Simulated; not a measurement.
Run report: In$_{3}$Sb$_{2}$As, single-point calculation

System: In$_{3}$Sb$_{2}$As (6 atoms in the cell).
Method: DFT, PBE, paw_fr, spin-orbit coupling.

The structure was made by a generator, so it may or may not be a known phase. The run did not end well. Figures and captions count atoms from 1; the log counts them from 0 in places.

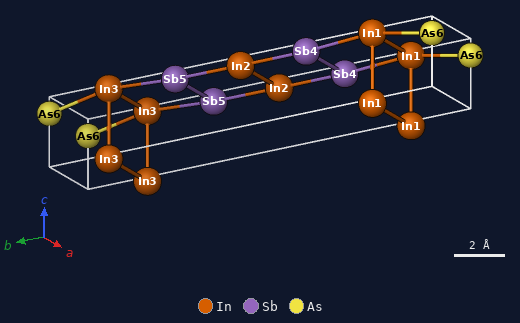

**Figure 1.** The structure (ball-and-stick view of the cell of the calculation, seen at an oblique angle; atoms are numbered from 1 in the order of the input).

Input:
```yaml
crystal:
  lattice:
    - [3.0367416316, 0.0, 0.0]
    - [0.0, 18.1566419803, 0.0]
    - [0.0, 0.0, 3.0453145518]
  atoms:
    - { symbol: In, position: [0.0, 0.1555276774, 0.9357294953] }
    - { symbol: In, position: [0.0, 0.5, 0.8706230809] }
    - { symbol: In, position: [0.0, 0.8444723226, 0.9357294953] }
    - { symbol: Sb, position: [0.0, 0.3287463917, 0.8747191814] }
    - { symbol: Sb, position: [0.0, 0.6712536083, 0.8747191814] }
    - { symbol: As, position: [0.0, 0.0, 0.7584795657] }
basis:
  ecutwfc: 420
kpoints:
  mp_grid: { grid: [12, 2, 12] }
hamiltonian:
  xc: pbe
  pseudopotentials: { kind: paw_fr }
scf:
  occupations: { method: gaussian, width: 0.1 }
  algorithm: density_mixing
  lower_state_search: light
output:
  forces: true
  eigenvalues: true
  stress: true
magnetization:
  noncollinear: true
  spin_orbit: true
```

Machine: 1 thread of Intel Xeon @ 2.50GHz (Skylake/Cascade Lake), 189 GiB of memory available, shared host.

Launch command:
```bash
dft run input.yaml --threads 1 --pin off --max-ram 2560MiB --backend cpu --events-out ev --progress --plain --runs-dir out
```

Log:
```
Engine: dft, x86_64-unknown-linux-gnu
Pseudopotentials: kind: paw_fr
Pseudopotential: In, paw_fr, valence charge 13, recommended cutoff 420 eV (normal), In.paw#standard-fr
Pseudopotential: Sb, paw_fr, valence charge 15, recommended cutoff 420 eV (normal), Sb.paw#standard-fr
Pseudopotential: As, paw_fr, valence charge 15, recommended cutoff 420 eV (normal), As.paw#standard-fr
Functional definition: PBE
  parameter kappa = 0.804
  parameter beta = 0.06672455060314922
  exchange = pbe_x(kappa = kappa, mu = beta*pi^2/3)
  correlation = pbe_c(beta = beta)
non-collinear run that drives no moment, with spin-orbit: no starting moment large enough to seed its density (crystal.atoms[].spin), no starting occupations that ask for one, no magnetisation constraint and no magnetic field, so the semilocal B_xc is pinned to zero
Crystal: 6 atoms, lattice volume = 167.910 Å³
Basis set: ecut = 420 eV, 3237 PW (Γ), exchange–correlation on 48×250×48 points (8 copies of the dense FFT grid, shifted against one another)
Bands: 102, of which v1, the nominal top of the filled ones, is band 84 counted from 1 (83 counted from 0)
Symmetry: 4 space group operations + 4 with time reversal
Magnetic group: BNS 25.58 (UNI 156), of the structure as read, at distance tolerance 5.5e-5 Å
k-points: 98 of 288 (time reversal used)
Projection manifold: j_resolved (fully-relativistic pseudo-atomic orbitals)
Non-local potential: In, projectors of the file, l = 0: 2, l = 1: 4, l = 2: 4, l = 3: 4
Non-local potential: Sb, projectors of the file, l = 0: 2, l = 1: 4, l = 2: 4, l = 3: 4
Non-local potential: As, projectors of the file, l = 0: 2, l = 1: 4, l = 2: 6, l = 3: 2
PAW form: soft (Blöchl's): semilocal exchange-correlation on the pseudo side does not see the compensation charge
PAW one-centre angular grid: In, 590 points (default); XC on 64 Gauss nodes
PAW one-centre angular grid: Sb, 590 points (default); XC on 96 Gauss nodes
PAW one-centre angular grid: As, 590 points (default); XC on 64 Gauss nodes
Initial density: superposition of atomic densities (chi_scale 0.1, normalization cell, long waves kept (reshape's long-wave potential 0.95 eV rms))
Initial wavefunctions: pseudopotential atomic-orbital guess
Functional: x = pbe(κ = 0.804, μ = 0.2195149727645171), c = pbe(β = 0.06672455060314922)
SCF iter   1: F=—  HF=-34631.521619 eV  |F-HF|=—  |Δ(HF+E_count)|=         —  Δρ=3.79e-2  dr2=6.32e1  dr2_m=0.00e0 (ungated)  ethr=3.10e-3  |M|=0.00e0 ∫|m|=0.00e0 μB  |m|>n=0.0e0 m-floor=0.0e0 τ_xc=0.0e0  β_m=0.30  ⟨swp⟩=8.6  Hψ=48540  notcnv=0  defer=85
preconditioner: auto → Kerker (q_TF=auto, 2.431 Å⁻¹)  [metal: Δε(μ)=0.000 eV  Ē_g=13.517 eV  σ=0.100 eV  W_gap=0.00  n_scr=42 (ndim 8)  ℏωp=21.1 eV  f_vac=0.000  D(μ)=2.76/eV (n_scr^D=8)]
spin=Noncollinear: Kerker preconditioning applied to the charge; magnetization (m_x, m_y, m_z) channels mix plain (no charge-response kernel on spin).
SCF iter   2: F=—  HF=-34630.274594 eV  |F-HF|=—  |Δ(HF+E_count)|=    1.25e0  Δρ=2.72e-2  dr2=3.65e1  dr2_m=0.00e0 (ungated)  ethr=3.10e-3  |M|=0.00e0 ∫|m|=0.00e0 μB  |m|>n=0.0e0 m-floor=0.0e0 τ_xc=0.0e0  β_m=0.65  ⟨swp⟩=2.0  Hψ=12091  notcnv=0  defer=612
SCF iter   3: F=—  HF=-34628.858662 eV  |F-HF|=—  |Δ(HF+E_count)|=    1.42e0  Δρ=6.96e-3  dr2=8.71e-1  dr2_m=0.00e0 (ungated)  ethr=3.10e-3  |M|=0.00e0 ∫|m|=0.00e0 μB  |m|>n=0.0e0 m-floor=0.0e0 τ_xc=0.0e0  β_m=0.62  ⟨swp⟩=3.4  Hψ=15530  notcnv=0  defer=841
```

What the run reported:

- outcome: stopped at the time limit
- space group (tolerance 0.01 Å): Pmm2 (25)
- wall time: 6.8 min
- peak memory: 2.3 GiB

What went wrong:

Settings chosen away from the usual ones: hamiltonian.pseudopotentials set to {"kind": "paw_fr"}; magnetization set to {"noncollinear": true, "spin_orbit": true}; scf.algorithm set to density_mixing; scf.lower_state_search set to light. The run was cut off by its time limit, so the output is incomplete.
